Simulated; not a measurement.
# Be3Cd: one candidate of a structure search, part 2 of 2

Where does this trial cell of Be3Cd go when cell and atoms are let free?

DFT PBE, scalar-relativistic, plane waves, PAW.

## 4. Relaxation on the finer mesh

The end of the coarse run is the new start.

Contents of input.yaml:

```yaml
crystal:
  lattice:
    - [4.6823656166, 0.0, 0.0]
    - [-2.3411828083, 4.0550475738, 0.0]
    - [0.0, 0.0, 23.8]
  atoms:
    - { symbol: Be, position: [0.5, 0.0, 0.2941176471] }
    - { symbol: Be, position: [0.0, 0.5, 0.2941176471] }
    - { symbol: Be, position: [0.5, 0.5, 0.2941176471] }
    - { symbol: Cd, position: [0.0, 0.0, 0.2941176471] }
  periodic: [true, true, false]
basis:
  ecutwfc: 420
kpoints:
  mp_grid: { grid: [12, 12, 1] }
hamiltonian:
  xc: pbe
scf:
  occupations: { method: gaussian, width: 0.1 }
output:
  forces: true
  stress: true
  eigenvalues: true
  write_density: true
  write_potential: true
  elf: true
  volumetric_format: npy
relax:
  adjacent_minimum: "off"
  f_tol: 0.01
  max_steps: 80
  cell: { stress_2d_tol: 0.02 }
```

Started as:

```console
> dft run input.yaml --threads 1 --pin off --max-ram 2048MiB --backend cpu --events-out ev --progress --plain --runs-dir out
```

The program printed, cut to the lines that bear on the results:

```text
Warning: RAYON_NUM_THREADS=1 ignored (pool sized by the plan → 1); use --threads N
[...]
Pseudopotentials: kind: paw
Pseudopotential: Be, paw, valence charge 2, recommended cutoff 420 eV (normal), Be.paw
Pseudopotential: Cd, paw, valence charge 20, recommended cutoff 420 eV (normal), Cd.paw
Functional definition: PBE
[...]
Crystal: 4 atoms, lattice volume = 451.896 Å³
Basis set: ecut = 420 eV, 8833 PW (Γ), exchange–correlation on 64×64×320 points (8 copies of the dense FFT grid, shifted against one another)
Bands: 17, of which v1, the nominal top of the filled ones, is band 13 counted from 1 (12 counted from 0)
Symmetry: 24 space group operations
Space group: P6/mmm (ITA 191), of the structure as read, at distance tolerance 7.7e-5 Å
k-points: 19 of 144
[...]
SCF iter   1: F=—  HF=-8529.325171 eV  |F-HF|=—  |Δ(HF+E_count)|=         —  Δρ=1.39e-3  dr2=1.71e-2  ethr=1.77e-3  ⟨swp⟩=15.7  Hψ=3202  notcnv=0
[...]
  P = ½ c Tr σ = 0.0038 N/m
--- Band table (eV; the first three rows and the last of 19) ---
  k-point 0: bands = ["-107.2248", "-68.2624", "-68.2624", "-68.2271", "-13.3537", "-13.3417", "-13.3417", "-12.9784", "-12.9784", "-10.8638", "-5.6235", "-5.5827", "-5.1266", "-5.1266", "-0.7773 (-0.7789°)", "-0.5984", "-0.2604"]
[...]
  ° read free of the cell's end (the report's vacuum.weakly_bound_levels)
--- Relaxed structure (3 steps of the walk, 3 accepted, 1 SCFs on fresh bases) ---
  F+E_penalty+E_count = -8529.33245162 eV   max|allowed force component| = 5.119e-30 eV/Å   (the final SCF, on the basis selected at the relaxed cell)
  cell:  # Å, volume = 456.8853 Å³
    - [4.708144898946792, 0.0, 0.0]
    - [-2.354072449473396, 4.077373087186039, 0.0]
    - [0.0, 0.0, 23.8]
  atoms:
    - { symbol: Be, position: [0.5, 1.1873658134339918e-35, 0.2941176471] }
    - { symbol: Be, position: [-2.7755575615628914e-17, 0.49999999999999994, 0.2941176471] }
    - { symbol: Be, position: [0.5, 0.49999999999999994, 0.2941176471] }
    - { symbol: Cd, position: [-1.0180245220872898e-37, -7.915772089559896e-36, 0.2941176471] }
```

It took 57 s on 1 thread of Intel Xeon Platinum 8223CL at 3.00GHz (Skylake/Cascade Lake), shared host; peak memory 0.65 GiB.

Relaxation path:

| step | energy from step 1 (eV/cell) | largest force component (eV/Å) | area (Å²) |
| --- | --- | --- | --- |
| 1 | 0.0000 | 0.0000 | 18.987 |
| 2 | -0.0027 | 0.0000 | 19.122 |
| 3 | -0.0030 | 0.0000 | 19.197 |
| 4 | -0.0032 | 0.0000 | 19.197 |

Step 1 is the start. The plane-wave basis is chosen anew at step 4, where the geometry repeats and the energy can jump.

|  | before | after |
| --- | --- | --- |
| a (Å) | 4.682 | 4.708 |
| b (Å) | 4.682 | 4.708 |
| γ (°) | 120.0 | 120.0 |
| area (Å²/atom) | 4.75 | 4.80 |
| thickness between outermost nuclei (Å) | 0.00 | 0.00 |
| shortest distance (Å) | 2.341 | 2.354 |
| layer group | p6/mmm (No. 80) | p6/mmm (No. 80) |

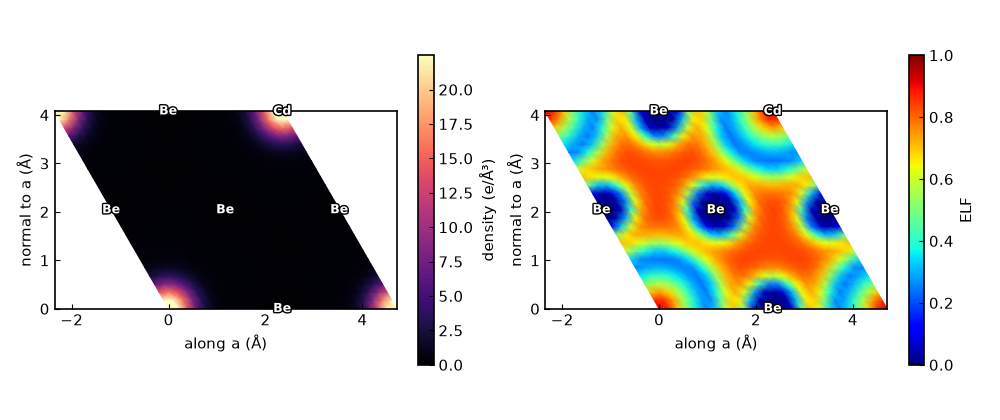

Density (left) and ELF (right) in a lattice plane of the grid's cell (edges 4.71 and 4.71 Å, at 0.294 of the third edge), which holds Be and Cd. Only atoms in the plane are labelled; the density scale stops at 22.50 e/Å³. Both are smooth fields of the valence electrons: close to the nuclei they are not physical.

The highest ELF values outside the cores: 0.84 on the Be–Be line, 1.2 Å from Be; 0.71 on the Be–Cd line, 0.8 Å from Be.

## 5. What came out

This closing draws on all 2 parts. Changes of volume or cell count from the first structure of part 1.

| quantity | value |
| --- | --- |
| symmetry at the end (tolerance 0.05 Å) | layer group p6/mmm (No. 80) |
| relaxed cell | a = 4.708 Å, b = 4.708 Å, γ = 120.0° |
| area | 4.80 Å²/atom |
| thickness between outermost nuclei | 0.00 Å |
| energy over the elements | +0.85 eV/atom |
| gap on the mesh | none (metal) |

What this shows: The layer group p6/mmm (No. 80) is kept, and the area per atom shrinks by 2.1 % from the first guess. With a positive formation energy it can't be a ground state. No finished test with a distortion of lower symmetry is shown, so the end may be a saddle point.
